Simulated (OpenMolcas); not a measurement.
# Run report: BOF (charge +1), single-point calculation (part 1 of 2)

BOF, charge +1, multiplicity 2, computed with ROMP2/STO-3G, ROHF (OpenMolcas 26.06).

The geometry is that of the parent species in another charge or spin state. The geometry comes from this level: PBE0-D4/def2-TZVP.

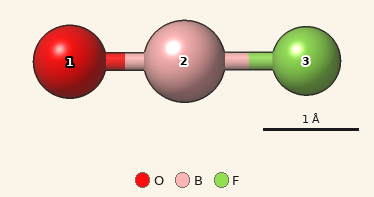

Figure 1. The structure as given in the input (ball-and-stick view, seen at an oblique angle; atoms are numbered from 1 in the order of the input).

Input
```
* BFO ROMP2

&GATEWAY
  BasLib=$CurrDir
  Coord
  3
  angstrom
  O        0.983100      -0.565100       0.479900
  B        0.020300      -0.011600       0.009900
  F       -1.003400       0.576800      -0.489800
  Basis=STO-3G
  Group=NoSym

&SEWARD

&SCF
  UHF
  Charge=1
  Spin=2
  Thresholds=1e-10 1e-07 1e-07 1e-05
  PrOrbitals=1 1

&RASSCF
  FileOrb=$Project.UnaOrb
  Spin=2
  Nactel=1 0 0
  Inactive=10
  Ras2=1
  OutOrbitals=Canonical
  OrbListing=Nothing

&CASPT2
  IPEA=0.0
  Frozen=3
```

Machine: 1 thread of Intel Xeon @ 2.50GHz (Skylake/Cascade Lake), 64 GiB of memory available, shared host.

Command:
```bash
export MOLCAS_MEM=1860
pymolcas test.inp > test.log
```

The program's output
```
--- Start Module: gateway ---

                                              &GATEWAY

                       available to each process: 1.9 GB of memory, 1 thread

 Basis Set     1 Label: O.STO-3G
 Basis set is read from library:.
 basistype.tbl is not found

 Basis Set     2 Label: B.STO-3G
 Basis set is read from library:.
 basistype.tbl is not found

 Basis Set     3 Label: F.STO-3G
 Basis set is read from library:.
 basistype.tbl is not found

++    Symmetry information:
      ---------------------

                    Character Table for C1

                             E
                    a        1  x, y, xy, Rz, z, xz, Ry, yz, Rx, I
--

++    Basis set information:
      ----------------------

      Basis set label: O.STO-3G.........

      Electronic valence basis set:
      ------------------
      Associated Effective Charge   8.000000 au
      Associated Actual Charge      8.000000 au
      Nuclear Model: Point charge

      Shell  nPrim  nBasis  Cartesian Spherical Contaminant
         s       6       2        X
         p       3       1        X

      Basis set label: B.STO-3G.........

      Electronic valence basis set:
      ------------------
      Associated Effective Charge   5.000000 au
      Associated Actual Charge      5.000000 au
      Nuclear Model: Point charge

      Shell  nPrim  nBasis  Cartesian Spherical Contaminant
         s       6       2        X
         p       3       1        X

      Basis set label: F.STO-3G.........

      Electronic valence basis set:
      ------------------
      Associated Effective Charge   9.000000 au
      Associated Actual Charge      9.000000 au
      Nuclear Model: Point charge

      Shell  nPrim  nBasis  Cartesian Spherical Contaminant
         s       6       2        X
         p       3       1        X
--

++    Molecular structure info:
      -------------------------

                    ************************************************
                    **** Cartesian Coordinates / bohr, angstrom ****
                    ************************************************

     Center  Label                x              y              z                     x              y              z
        1      O1               1.857790      -1.067884       0.906880              0.983100      -0.565100       0.479900
        2      B2               0.038361      -0.021921       0.018708              0.020300      -0.011600       0.009900
        3      F3              -1.896151       1.089994      -0.925588             -1.003400       0.576800      -0.489800

                    ***************************************
                    *    InterNuclear Distances / bohr    *
                    ***************************************

               1 O1            2 B2            3 F3
    1 O1       0.000000
    2 B2       2.278861        0.000000
    3 F3       4.701749        2.422889        0.000000

                    *******************************************
                    *    InterNuclear Distances / angstrom    *
                    *******************************************

               1 O1            2 B2            3 F3
    1 O1       0.000000
    2 B2       1.205921        0.000000
    3 F3       2.488059        1.282137        0.000000

                    **************************************
                    *    Valence Bond Angles / degree    *
                    **************************************
                          Atom centers                 Phi
                      1 O1       2 B2       3 F3       180.00
--

            Nuclear Potential Energy             51.43895012 au

--- Stop Module: gateway /rc=_RC_ALL_IS_WELL_ ---

--- Start Module: seward ---

                                              &SEWARD

                       available to each process: 1.9 GB of memory, 1 thread

               SEWARD will generate:
                  Multipole Moment integrals up to order  2
                  Kinetic Energy integrals
                  Nuclear Attraction integrals (point charge)
                  One-Electron Hamiltonian integrals
                  Velocity integrals
                  Orbital angular momentum around ( -0.1280   0.0736  -0.0625 )
                  Velocity quadrupole around ( -0.1280   0.0736  -0.0625 )
                  Two-Electron Repulsion integrals

                   Integrals are discarded if absolute value <: 1.00E-14
                   Integral cutoff threshold is set to       <: 1.00E-16

            Nuclear Potential Energy             51.43895012 au

      Basis set specifications :
      Symmetry species         a
      Basis functions           15

--- Stop Module: seward /rc=_RC_ALL_IS_WELL_ ---

--- Start Module: scf ---

                                                &SCF

                       available to each process: 1.9 GB of memory, 1 thread

++    Input section:
      --------------

      Header of the integral files:

      Cartesian coordinates in angstrom:
      -----------------------------------------------------
      No.  Label        X            Y            Z
      -----------------------------------------------------
       1   O1         0.98310000  -0.56510000   0.47990000
       2   B2         0.02030000  -0.01160000   0.00990000
       3   F3        -1.00340000   0.57680000  -0.48980000
      -----------------------------------------------------
      Nuclear repulsion energy =   51.43895012
--

++    Orbital specifications:
      -----------------------

      Symmetry species               1
                                     a
      Frozen orbitals                0
      Start temperature = 0.500
      End temperature   = 0.010
      Temperature Factor= 0.460
      Deleted orbitals               0
      Total number of orbitals      15
      Number of basis functions     15
--

      Molecular charge                           1.000

++    Optimization specifications:
      ----------------------------

      SCF Algorithm: Conventional USCF
      D(i)-D(i-1) density differences are used
      Number of density matrices in core                 5
      Maximum number of NDDO SCF iterations            400
      Maximum number of HF SCF iterations              400
      Threshold for SCF energy change             1.00E-10
      Threshold for density matrix                1.00E-07
      Threshold for Fock matrix                   1.00E-07
      Threshold for linear dependence             1.00E-09
      Threshold at which DIIS is turned on        1.50E-01
      Maximum depth in the DIIS procedure                5
      Maximum depth in the BFGS Hessian update          30
      Threshold at which QNR/C2DIIS is turned on  7.50E-02
      Threshold for Norm(delta) (QNR/C2DIIS)      1.00E-05
      All orbitals punched on: UHFORB
--

      Input vectors read from INPORB
      Orbital file label: *Guess orbitals

++ Convergence information
                               UHF SCF        iterations: Energy and convergence statistics

Iter     Tot. SCF        One-elec.       Two-elec.     Energy      Max Dij or  Max Fij      DNorm      TNorm      AccCon     Time
         Energy          Energy          Energy        Change      Delta Norm                                                in Sec.
   1  -191.695482409  -361.495789933   118.361357407   0.00E+00    9.36E-02*   2.06E-01*    7.92E+00   4.43E+01   None         0.
   2  -194.694785373  -367.174237656   121.040502165  -3.00E+00*   3.97E-01*   2.14E-01*    5.07E+00   4.47E+01   EDIIS        0.
   3  -195.015475341  -364.339042518   117.884617060  -3.21E-01*   3.89E-01*   2.64E-01*    2.39E+00   4.41E+01   EDIIS        0.
   4  -195.561133333  -366.353352189   119.353268738  -5.46E-01*   2.93E-01*   2.11E-01*    1.78E+00   4.44E+01   EDIIS        0.
   5  -195.745939214  -365.523833353   118.338944022  -1.85E-01*   2.53E-01*   1.45E-01*    1.28E+00   4.42E+01   EDIIS        0.
   6  -195.828199291  -366.145870200   118.878720791  -8.23E-02*   1.23E-01*   9.33E-02*    6.21E-01   4.43E+01   EDIIS        0.
   7  -195.846393089  -365.791516361   118.506173154  -1.82E-02*   1.11E-01*   6.21E-02*    5.16E-01   4.42E+01   EDIIS        0.
   8  -195.855563145  -366.050768769   118.756255506  -9.17E-03*   6.53E-02*   5.80E-02*    2.61E-01   4.43E+01   EDIIS        0.
   9  -195.857884901  -365.887510712   118.590675693  -2.32E-03*   4.59E-02*   3.83E-02*    2.35E-01   4.43E+01   EDIIS        0.
  10  -195.907226227  -366.006187966   118.660011622  -4.93E-02*   7.35E-02*   3.91E-02*    7.57E-01   4.43E+01   EDIIS        0.
  11  -195.989496722  -366.008766976   118.580320137  -8.23E-02*   5.68E-02*   4.24E-02*    4.72E-01   4.43E+01   EDIIS        0.
  12  -195.993091709  -366.068732896   118.636691070  -3.59E-03*   4.69E-02*   1.86E-02*    1.47E-01   4.43E+01   EDIIS        0.

       Fermi aufbau procedure completed!
      nOcc(alpha)=   11
      nOcc(beta) =   10

  13  -195.994401913  -366.058690073   118.625338042  -1.31E-03*   2.30E-02*   3.16E-02*    8.67E-02   4.43E+01   c2DIIS       0.
  14  -195.995557634  -366.103442705   118.668934953  -1.16E-03*   1.98E-02*   4.50E-03*    6.65E-02   4.43E+01   QNRc2DIIS    0.
  15  -195.995655569  -366.078997222   118.644391535  -9.79E-05*   1.38E-02*   2.47E-03*    3.21E-02   4.43E+01   QNRc2DIIS    0.
  16  -195.995702825  -366.086339021   118.651686079  -4.73E-05*   2.21E-02*   1.89E-03*    1.96E-02   4.43E+01   QNRc2DIIS    0.
  17  -195.995733940  -366.095593011   118.660908954  -3.11E-05*   6.05E-03*   5.47E-04*    3.01E-02   4.43E+01   QNRc2DIIS    0.
  18  -195.995736803  -366.097603260   118.662916339  -2.86E-06*   9.83E-04*   1.96E-04*    7.98E-03   4.43E+01   QNRc2DIIS    0.
  19  -195.995737030  -366.097008221   118.662321074  -2.26E-07*   1.27E-03*   1.42E-04*    1.55E-03   4.43E+01   QNRc2DIIS    0.
  20  -195.995737166  -366.097234404   118.662547121  -1.36E-07*   2.80E-04*   3.58E-05*    1.89E-03   4.43E+01   QNRc2DIIS    0.
  21  -195.995737178  -366.097328661   118.662641366  -1.18E-08*   1.51E-04*   1.60E-05*    4.16E-04   4.43E+01   QNRc2DIIS    0.
  22  -195.995737180  -366.097347433   118.662660136  -2.33E-09*   6.44E-06    1.73E-06*    2.46E-04   4.43E+01   QNRc2DIIS    0.
  23  -195.995737180  -366.097348134   118.662660836  -1.39E-11    4.66E-06    6.68E-07*    1.25E-05   4.43E+01   QNRc2DIIS    0.
  24  -195.995737180  -366.097348100   118.662660803  -3.13E-12    3.52E-07    5.62E-08     9.15E-06   4.43E+01   QNRc2DIIS    0.

       Convergence after  24 Iterations
--

 *****************************************************************************************************************************
 *                                             SCF/KS-DFT Program, Final results                                             *
 *                                                       Final Results                                                       *
 *****************************************************************************************************************************

::    Total SCF energy                               -195.9957371801
      One-electron energy                            -366.0973481002
      Two-electron energy                             118.6626608026
      Nuclear repulsion energy                         51.4389501175
      Kinetic energy (interpolated)                   192.7148873462
      Virial theorem                                    1.0170243715
      Total spin, S(S+1)                                0.7631656833
      Total spin, S                                     0.5065613162
      Max non-diagonal density matrix element           0.0000001802
      Max non-diagonal Fock matrix element              0.0000000265

      All orbitals with orbital energies smaller than  E(LUMO)+0.5 are printed

++    Molecular orbitals:
      -------------------

      Title: UHF orbitals (alpha)

      Molecular orbitals for symmetry species 1: a

          Orbital            1         2         3         4         5         6         7         8         9        10
          Energy          -26.5067  -20.8688   -8.0079   -1.9683   -1.8199   -1.0453   -1.0401   -0.9974   -0.9962   -0.9368
          Occ. No.          1.0000    1.0000    1.0000    1.0000    1.0000    1.0000    1.0000    1.0000    1.0000    1.0000

          Orbital           11        12        13        14
          Energy           -0.8887   -0.0681   -0.0476    0.0487
          Occ. No.          1.0000    0.0000    0.0000    0.0000

--

      All orbitals with orbital energies smaller than  E(LUMO)+0.5 are printed

++    Molecular orbitals:
      -------------------

      Title: UHF orbitals (beta)

      Molecular orbitals for symmetry species 1: a

          Orbital            1         2         3         4         5         6         7         8         9        10
          Energy          -26.5027  -20.8432   -8.0107   -1.9500   -1.6666   -1.0374   -0.9853   -0.9437   -0.9154   -0.8412
          Occ. No.          1.0000    1.0000    1.0000    1.0000    1.0000    1.0000    1.0000    1.0000    1.0000    1.0000

          Orbital           11        12        13        14
          Energy           -0.3046   -0.0439    0.0598    0.0795
          Occ. No.          0.0000    0.0000    0.0000    0.0000

--

++    Molecular charges:
      ------------------

      Mulliken charges per centre and basis function type
      ---------------------------------------------------

                            O1                      B2                      F3
                     alpha        beta       alpha        beta       alpha        beta
      1s           1.9664      1.9388      1.2868      1.3172      1.9707      1.9673
      2px          0.8100      0.5593      0.2430      0.2614      0.8043      0.7708
      2pz          0.8401      0.7921      0.2337      0.2774      0.8922      0.8941
      2py          0.8618      0.2105      0.2130      0.2145      0.8781      0.7966
      Total        4.4783      3.5006      1.9765      2.0706      4.5452      4.4288
      Total              7.9789                  4.0470                  8.9740

      Charge            0.0211                  0.9530                  0.0260

      Total electronic charge=   21.000000

      Total            charge=    1.000000
--

++    Molecular orbitals:
      -------------------

      Title: Natural orbitals

      Molecular orbitals for symmetry species 1: a

          Orbital            1         2         3         4         5         6         7         8         9        10
          Energy          -26.5036  -20.8428   -8.0087   -1.6763   -1.0108   -0.9598   -1.3597   -1.6810   -0.8957   -0.9492
          Occ. No.          2.0000    2.0000    2.0000    2.0000    2.0000    2.0000    1.9999    1.9995    1.9979    1.9960

          Orbital           11        12        13        14        15
          Energy           -0.6108   -0.0328   -0.0467    0.3491    0.4950
          Occ. No.          1.0000    0.0040    0.0021    0.0005    0.0001

--

++    Molecular properties:
      ---------------------
```

Timing: the OpenMolcas run behind this (3 atoms in its input) took 3.6 s (wall time) on one thread of Intel Xeon Platinum 8259CL (Skylake/Cascade Lake). The machine was shared, so the time is rough.
